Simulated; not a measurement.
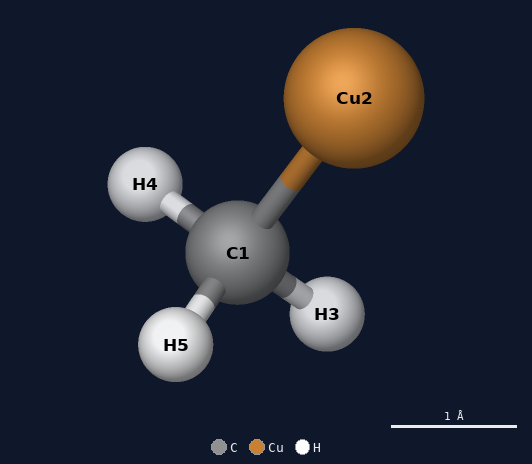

Numbered structure. Charge 0, singlet. The geometry was computed by an optimisation with PBE0-D4/def2-TZVP. No frequency run is at hand to confirm it as a minimum.

Give these bond angles: Cu2–C1–H3, H3–C1–H4.

| angle | degrees |
| --- | --- |
| Cu2–C1–H3 | 108.7 |
| H3–C1–H4 | 110.2 |

Time and hardware: the PBE0-D4/def2-TZVP relaxation behind this (5 atoms in its input) took 15 s of wall time on 2 threads (processor not recorded). The program was a development build.
